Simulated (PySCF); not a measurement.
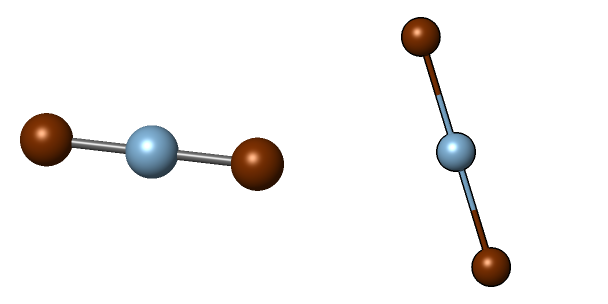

Both panels show the same species. Colours: aluminium light blue, bromine brown.

The species has charge +1 and is a spin singlet. Computed geometry: PBE0/def2-TZVP optimisation.

Describe the molecule.

Formula AlBr₂⁺. The point group is D∞h. All atoms lie on one line. Coordination: 1 Al linear.

More results for the same structure follow; atom numbers are the same in all pictures, views and colours differ.

Electronic properties

Level of theory: RKS-based PBE0, Al def2-TZVP, Br def2-TZVP; non-relativistic; density fitting (PySCF 2.14.0).

Computed properties:

- HOMO energy (Kohn–Sham orbital): −14.75 eV
- LUMO energy (Kohn–Sham orbital): −8.39 eV
- HOMO–LUMO gap: 6.36 eV
- mean static polarisability: 56.6 bohr³
- ideal-gas entropy at 298 K (rigid rotor, harmonic): 286.7 J/(mol K)
- harmonic zero-point energy: 7.0 kJ/mol

Vibrations

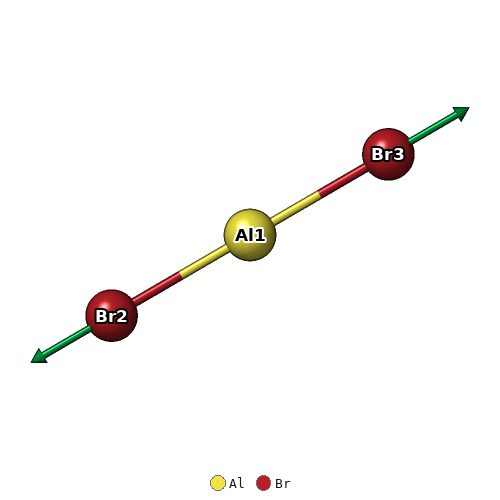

The arrows show one normal mode. Harmonic vibrations computed with RKS-based PBE0, Al def2-TZVP, Br def2-TZVP; non-relativistic; density fitting (PySCF 2.14.0) at a stationary point of the same level.

**What kind of motion is it?**

Mostly in-phase stretching of 2 Al–Br bonds.

**At what wavenumber does it lie?**

259 cm⁻¹, symmetry σg+ in D∞h, infrared intensity 0.0 km/mol; it is mode 3 of 4 counted from the lowest.

Charges

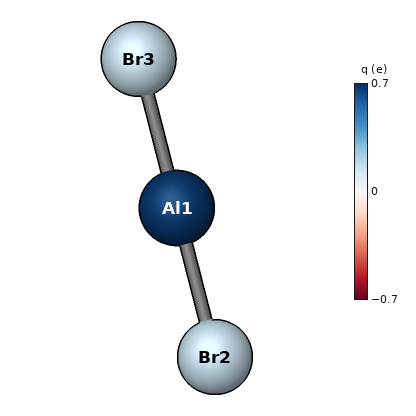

Atoms are coloured by their Mulliken charges. Properties computed with RKS-based PBE0, Al def2-TZVP, Br def2-TZVP; non-relativistic; density fitting (PySCF 2.14.0).

List the Mulliken charges.

| atom | value (e) |
| --- | --- |
| Al1 | 0.67 |
| Br2 | 0.16 |
| Br3 | 0.16 |

Mulliken values depend strongly on the basis set and can even reverse the polarity of a bond.

Run time: the PySCF run behind this (3 atoms in its input) took 17 s on 4 threads (processor not recorded).
